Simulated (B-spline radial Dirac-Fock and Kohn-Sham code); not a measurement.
Mt, Ds, Rg, Cn, Fl, Mc, Lv, Ts and Og. Level of theory: Dirac–Fock ΔSCF (average of configuration, Fermi nucleus, Breit and QED terms, no correlation); calculated with a B-spline radial atomic code.

A figure with this caption is to be made: «A Moseley plot: square roots of X-ray line energies of free neutral atoms against atomic number.» What will it show?

Kα1 runs from 151.8 keV (Mt) to 190.0 keV (Og), and its square root rises by 0.163 √keV a unit of Z on average. The non-relativistic hydrogen-like slope for Kα1 is 0.101 √keV.

The computed plot:

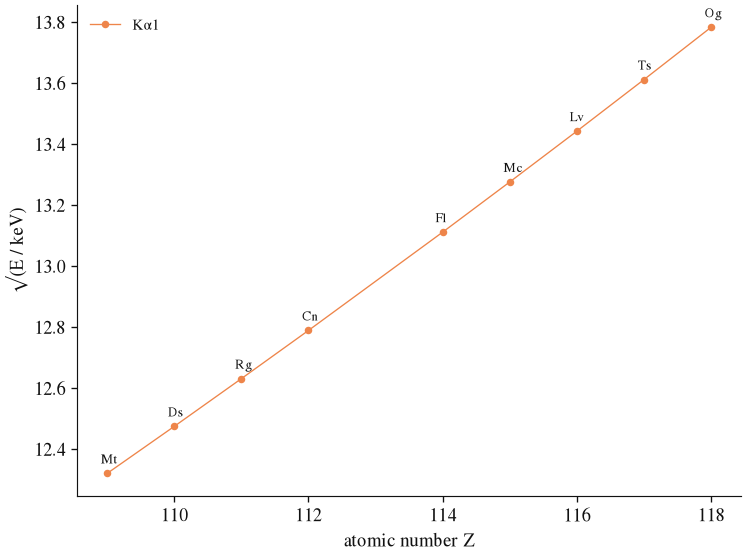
